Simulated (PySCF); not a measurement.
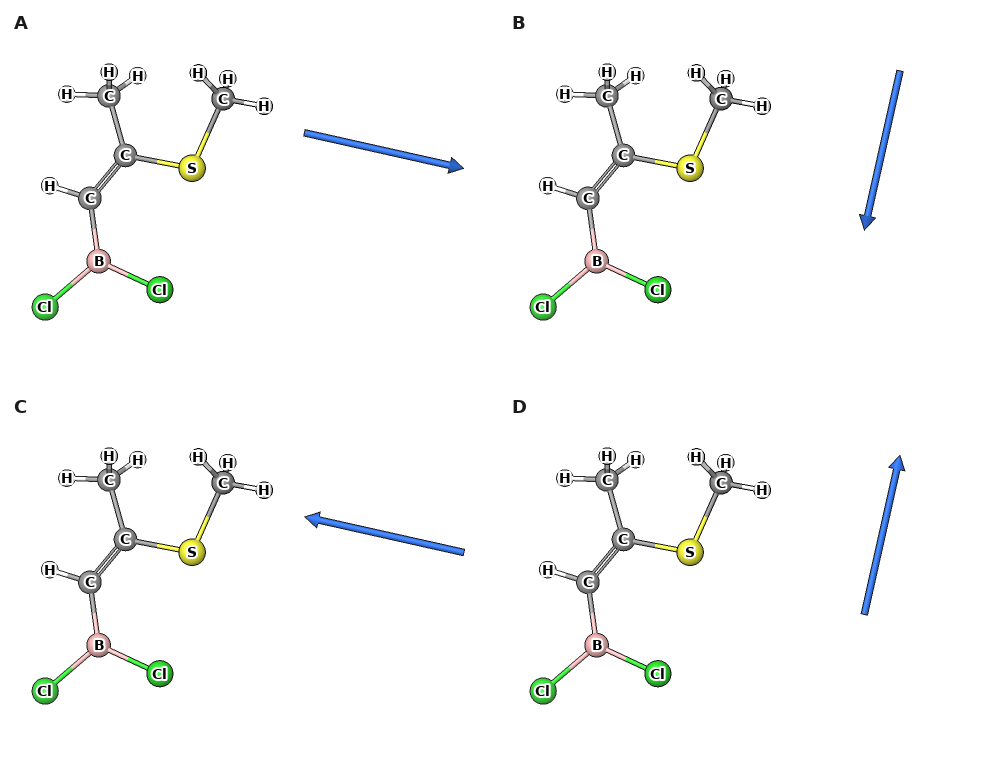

The same molecule four times, each with an arrow. Computed geometry: GFN2-xTB optimisation. No frequency run is at hand to confirm it as a minimum. Properties computed with CAM-B3LYP/def2-SVPD, gas phase (PySCF 2.14.0).

Question: Which arrow points along the dipole moment, from the negative to the positive end?

Answer: D. The dipole moment is 4.74 D.

The geometry is semi-empirical. Around B such bond lengths and angles can be off by a tenth of an ångström or more and by several degrees, and values that hang on the shape move with them.

Run time: the TDDFT CAM-B3LYP/def2-SVPD run behind this (15 atoms in its input) needed 47 s of wall time on one thread of Intel Xeon 6975P-C, with a peak memory of 1 GiB. The host was shared, so the time is rough.
